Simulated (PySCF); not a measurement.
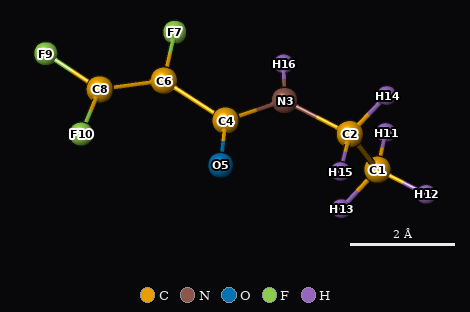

*The structure (ball-and-stick view, seen at a tilt; atoms are numbered from 1 in the order of the input).*

**Excited-state calculation, with input and output: C₅H₆F₃NO**

The run: excited-state calculation of C₅H₆F₃NO, SMILES CCNC(=O)C(F)=C(F)F. Method and program: TDDFT B97-2/6-31++G**, vertical, gas phase, core orbitals frozen in the response (PySCF 2.14.0).

The geometry comes from this level: GFN2-xTB. It belongs to a series of runs on one base structure; here: B97-2/6-31++G**; 3 states; damp 0.3.

**The input**
```
{"job": {"kind": "uv", "xc": "B97-2", "basis": "6-31++G**", "nstates": 3, "ntriplets": 2, "tda": false, "scf": {"damp": 0.3}}, "charge": 0, "multiplicity": 1}
C     -2.514119     0.132461     0.680774
C     -1.644925    -0.437993    -0.433538
N     -0.355859     0.214150    -0.483317
C      0.792896    -0.437097    -0.228141
O      0.887156    -1.620970     0.006445
C      1.997877     0.455037    -0.274846
F      1.780705     1.766173    -0.527123
C      3.254951     0.053598    -0.083887
F      4.307869     0.852631    -0.129359
F      3.621150    -1.178178     0.171895
H     -2.691012     1.194892     0.525661
H     -3.472163    -0.378893     0.695813
H     -2.031509    -0.004524     1.645078
H     -2.143988    -0.314586    -1.400198
H     -1.450206    -1.499091    -0.265617
H     -0.346422     1.211334    -0.636666
```

The first line tells a small driver script what to run in PySCF; the rest is the geometry in Å.

Run on 1 CPU thread, shared host.

Command:
```bash
OMP_NUM_THREADS=1 python <driver script> task.json out
```

**Log**
```
damping 0.30 in the first 6 cycles
final grid: 145288 points
cycle   1  E = -623.2072246391  dE =  1.780e+00  |g| = 1.087e+00  |ddm| = 5.236e+00
cycle   2  E = -623.1533438612  dE =  5.388e-02  |g| = 1.212e+00  |ddm| = 4.296e+00
cycle   3  E = -623.1364454698  dE =  1.690e-02  |g| = 1.253e+00  |ddm| = 4.750e+00
cycle   4  E = -622.9111505892  dE =  2.253e-01  |g| = 1.605e+00  |ddm| = 6.196e+00
cycle   5  E = -622.8359634316  dE =  7.519e-02  |g| = 1.723e+00  |ddm| = 6.699e+00
cycle   6  E = -617.6403733941  dE =  5.196e+00  |g| = 4.203e+00  |ddm| = 1.422e+01
cycle   7  E = -576.6213526922  dE =  4.102e+01  |g| = 1.208e+01  |ddm| = 1.728e+02
cycle   8  E = -619.7567655988  dE = -4.314e+01  |g| = 4.067e+00  |ddm| = 1.755e+02
cycle   9  E = -622.7965427660  dE = -3.040e+00  |g| = 1.746e+00  |ddm| = 5.255e+00
cycle  10  E = -623.2577983422  dE = -4.613e-01  |g| = 9.689e-01  |ddm| = 4.266e+00
cycle  11  E = -623.4369935844  dE = -1.792e-01  |g| = 1.907e-01  |ddm| = 1.472e+00
cycle  12  E = -623.4409266467  dE = -3.933e-03  |g| = 1.293e-01  |ddm| = 3.890e-01
cycle  13  E = -623.4441113525  dE = -3.185e-03  |g| = 3.056e-02  |ddm| = 2.568e-01
cycle  14  E = -623.4442981611  dE = -1.868e-04  |g| = 6.427e-03  |ddm| = 4.472e-02
cycle  15  E = -623.4443050170  dE = -6.856e-06  |g| = 2.822e-03  |ddm| = 8.907e-03
cycle  16  E = -623.4443063877  dE = -1.371e-06  |g| = 8.402e-04  |ddm| = 3.737e-03
cycle  17  E = -623.4443065199  dE = -1.321e-07  |g| = 3.016e-04  |ddm| = 2.982e-03
cycle  18  E = -623.4443065348  dE = -1.494e-08  |g| = 1.716e-04  |ddm| = 7.964e-04
cycle  19  E = -623.4443065419  dE = -7.020e-09  |g| = 3.290e-05  |ddm| = 4.154e-04
cycle  20  E = -623.4443065420  dE = -1.719e-10  |g| = 1.219e-05  |ddm| = 6.300e-05
converged SCF energy = -623.4443065420

Static polarisability (au): isotropic 74.232, principal 50.834 68.024 103.837

Singlet excitations
state   eV       nm        f      main configurations
  1   5.0966    243.3   0.00017   H-2->L 0.97
  2   5.9029    210.0   0.14412   H->L 0.81, H-1->L 0.14
  3   6.3453    195.4   0.17413   H->L+1 0.54, H-1->L 0.34

Triplet excitations (Tamm-Dancoff, eV): 4.1064 4.6527
```

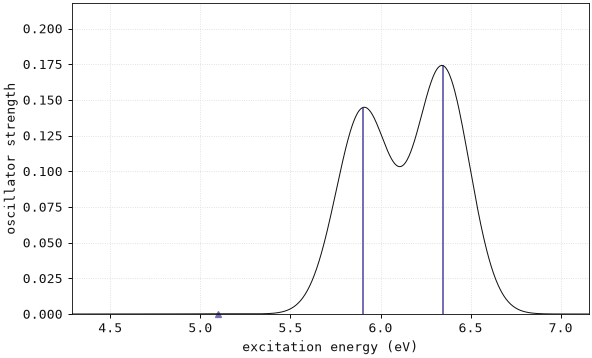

*Computed excitations as sticks (degenerate states added up, dark ones marked on the axis), with a Gaussian envelope of 0.35 eV full width at half maximum, scaled to the tallest.*

Of the 3 states the lowest lies at 5.10 eV (f = 0.000); the strongest line is at 6.35 eV, or 195 nm (f = 0.174).

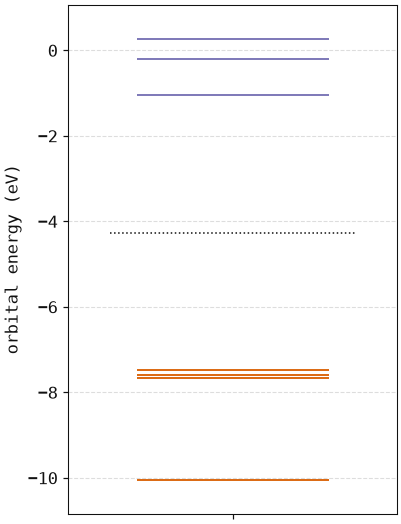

*Orbital energies near the frontier; the dotted line parts filled from empty levels, and levels within 0.02 eV of each other stand side by side.*

Highest filled −7.49 eV, lowest empty −1.05 eV, 6.44 eV apart.

**Key numbers**

```tsv
quantity	value
outcome	converged
total energy	−623.444307 hartree
HOMO	−7.49 eV
LUMO	−1.05 eV
dipole moment	3.45 D
mean polarisability	74.23 a.u.
lowest singlet excitation	5.10 eV
wall time	64 s
peak memory	0.86 GiB
```

**Notes**

Settings chosen away from the usual ones: B97-2/6-31++G**; 3 states; damp 0.3.

Hardware used: one thread of Arm Neoverse V1. The machine was shared with other jobs.
